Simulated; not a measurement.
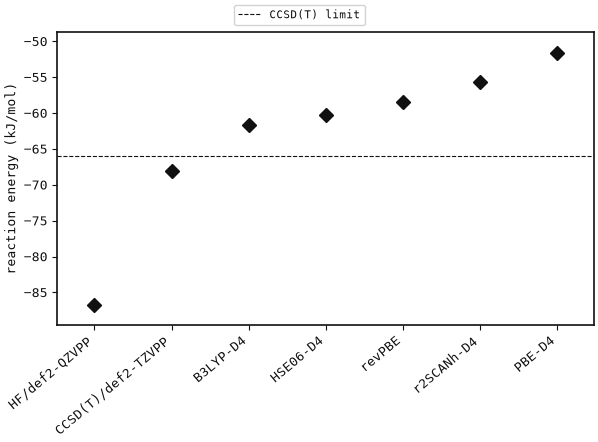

Electronic reaction energy of CH₂ClFO (OC(F)Cl) + H₂ ([H][H]) → CH₃FO (OCF) + HCl (Cl) (SMILES in brackets) at several levels (functionals in def2-TZVPP unless a basis is named), isolated molecules at PBE0-D4 triple-zeta geometries, minima by their frequencies, no zero-point or thermal terms. The line is frozen-core CCSD(T) at the basis limit (MP2 extrapolated from triple and quadruple zeta, plus CCSD(T) less MP2 in a smaller set). No dispersion term is added to revPBE. The distance of CCSD(T)/def2-TZVPP to the limit includes basis error.

### What do zero-point energy and temperature add?

Zero-point change 16.3 kJ/mol; at 298.15 K and 1 bar the CCSD(T) limit plus thermal terms gives an enthalpy of reaction of −51.5 and a free energy of −59.5 kJ/mol (harmonic PBE0-D4 modes, ideal gas).

### Which level comes closest to the line (CCSD(T) limit), and which misses most?

Closest CCSD(T)/def2-TZVPP (−68.0 kJ/mol), against −65.9 kJ/mol; farthest HF/def2-QZVPP (−86.7 kJ/mol).
